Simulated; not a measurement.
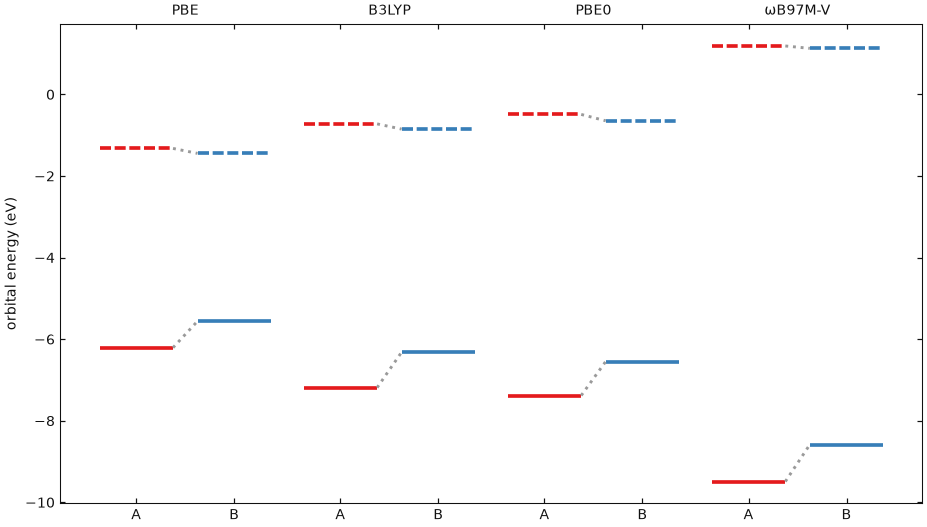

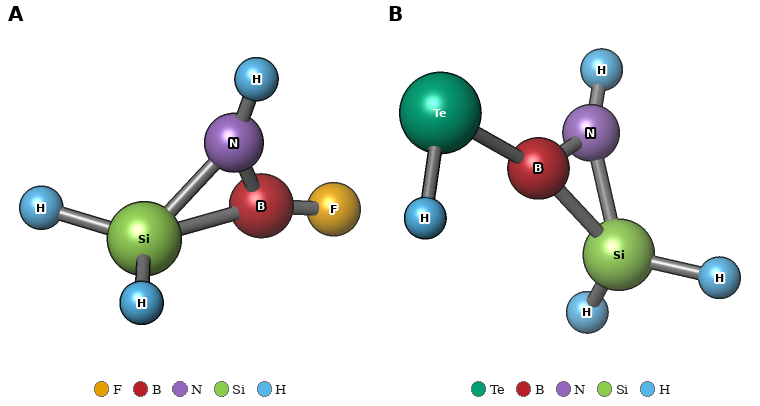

One change: A, BSiNH₃F (SMILES FB1N[SiH2]1), becomes B, BSiNH₄Te (SMILES [TeH]B1N[SiH2]1). F on B is replaced by TeH. HOMO (solid) and LUMO (dashed) computed in def2-TZVPP at PBE0-D4/def2-TZVP geometries, both minima by their frequencies, gas phase. Empty levels above zero depend strongly on the basis.

Q: What does the change do to HOMO and LUMO?

A: PBE: the HOMO rises by 0.65 eV, the LUMO falls by 0.12 eV, and the separation goes from 4.88 to 4.11 eV. B3LYP: the HOMO rises by 0.87 eV, the LUMO falls by 0.13 eV, and the separation goes from 6.47 to 5.47 eV. PBE0: the HOMO rises by 0.83 eV, the LUMO falls by 0.16 eV, and the separation goes from 6.89 to 5.90 eV. ωB97M-V: the HOMO rises by 0.90 eV, the LUMO falls by 0.06 eV, and the separation goes from 10.68 to 9.71 eV.

Q: Do the functionals agree on the effect?

A: They agree on the direction for both levels; the HOMO shift lies between 0.65 and 0.90 eV and the LUMO shift between −0.16 and −0.06 eV, while the separations themselves differ by up to 5.8 eV between functionals.

Known limits of this run: core potentials past krypton; spin-orbit coupling is left out, and with Te it can shift these values.
